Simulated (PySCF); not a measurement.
**C4H12F4O2Sn (cis-Sn(OMe2)2F4): density, localisation and related maps**

Input

```
{"job": {"kind": "uv", "xc": "wB97X-D", "basis": "def2-SVPD", "ip": false, "nstates": 10}, "charge": 0, "multiplicity": 1}
Sn    -1.087743    -0.052264    -1.109084
O     -0.903051     0.066275     1.146504
C     -1.870109    -0.696118     1.861941
C     -0.546010     1.291738     1.767886
H     -1.983396    -1.641198     1.320073
H     -2.831927    -0.162758     1.894902
H     -1.496260    -0.883635     2.880690
H     -1.419572     1.958051     1.842691
H     -0.143907     1.080750     2.771470
H      0.211662     1.766038     1.137456
F     -0.789899    -0.192899    -3.011375
O      1.166015    -0.060377    -0.879723
C      1.867285     0.687333    -1.867886
C      1.832893    -1.238087    -0.450925
H      1.284564     1.598529    -2.040266
H      1.949470     0.109527    -2.800712
H      2.866660     0.941921    -1.481436
H      1.954289    -1.941862    -1.289102
H      2.817530    -0.963328    -0.040834
H      1.207603    -1.702520     0.316899
F     -2.996788     0.016078    -0.834034
F     -0.744738     1.861520    -0.999230
F     -0.894938    -1.943466    -0.684283
```

Launched as:

```sh
OMP_NUM_THREADS=2 python probes_run.py task.json out
```

Geometry: PBE0-D3(BJ)/def2-SVP; core potentials replace the inner electrons of Sn.

These are results of wB97X-D/def2-SVPD, SCF density, gas phase, scalar-relativistic core potentials on the heavy atoms in PySCF, not measurements.

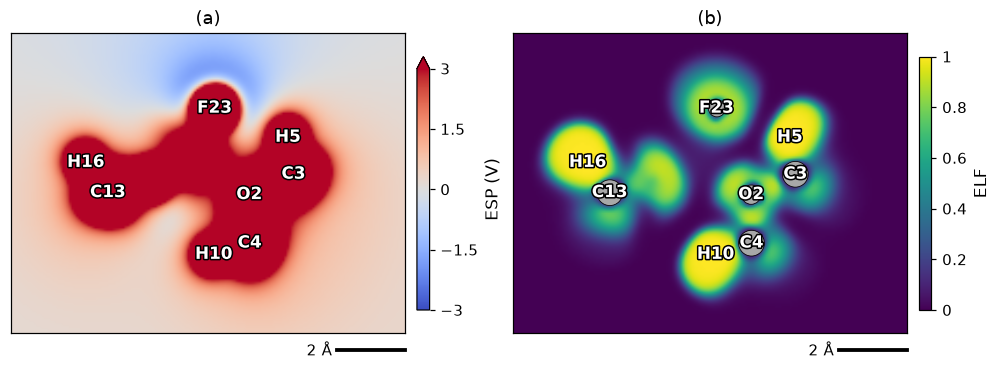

Figure 1. (a) electrostatic potential; (b) ELF on the plane of atoms O2, C4 and H10. Grey discs cover the atomic cores in the ELF map.

Question: Describe what can be read from this map.

Answer:
- The section cuts through O, C, H and F sites.
- C–O (1.42 Å): the ELF peaks at about 0.90 between the atoms; a polar covalent bond.
- C–H (1.10 Å): the ELF climbs to about 1 towards the hydrogen, as it does in any bond to H (an ordinary covalent bond to hydrogen).
- The ELF also peaks beside F23, away from the bonds: lone-pair regions.
- In this plane, outside the dense part of the molecule, the potential is most negative (−1.8 V) near F23.

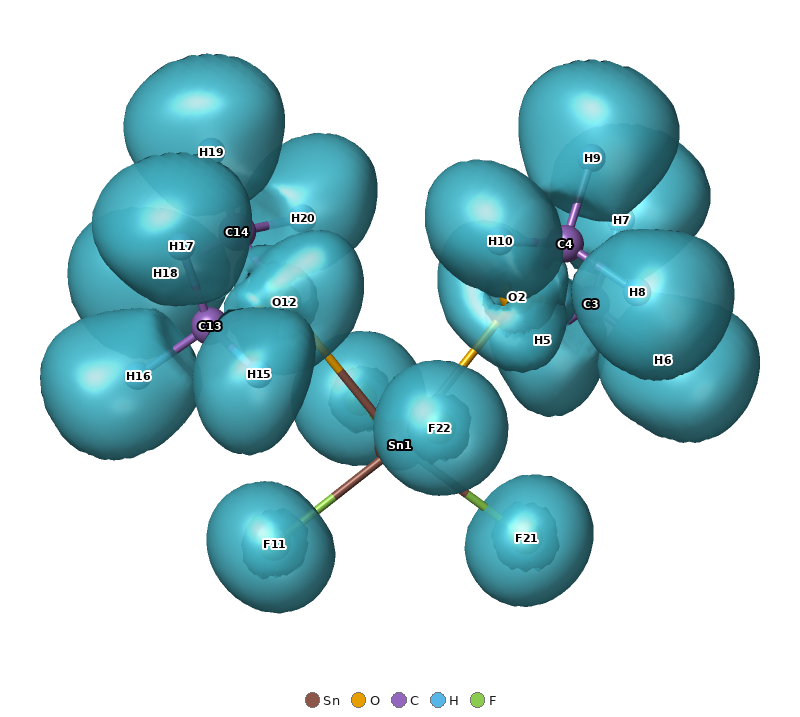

Figure 2. Isosurface of the electron localisation function at 0.75 (cyan), seen at an oblique angle. Core shells and regions of very low density are left out.

Question: Describe the localisation domains.

Answer: The ELF exceeds this value in twelve regions around hydrogen nuclei, two regions on O in which the atom's valence shell and bonds are merged and four regions wrapped around F (the valence shell of each). Along the contacts the grid gives the following. Sn–F (1.93 Å): the ELF peaks at about 0.80 in the valence shell of F, 0.6 Å from its nucleus, and drops to about 0.10 between the two atoms.

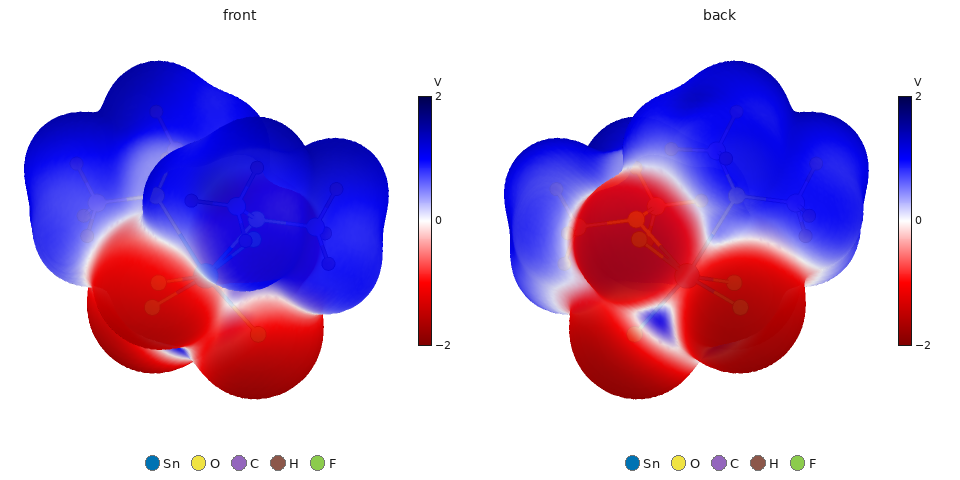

Figure 3. The molecular electrostatic potential painted on the density surface at 0.002 e/bohr³, seen from the front and from behind; the colour scale runs from red (negative) to blue (positive).

Question: Which sites attract a positive test charge, and which a negative one?

Answer: A positive charge is drawn to the negative regions and a negative charge to the positive ones. The most negative region (about −1.8 V) lies over F11 and F21, the most positive (about +1.5 V) over H7, H9, H17 and H19.

The TDDFT wB97X-D/def2-SVPD run behind this (23 atoms in its input) took 73 s (wall time) on 2 threads of AMD EPYC 9R45, with a peak memory of 2.6 GiB. The host was shared with other jobs, which can slow a run.
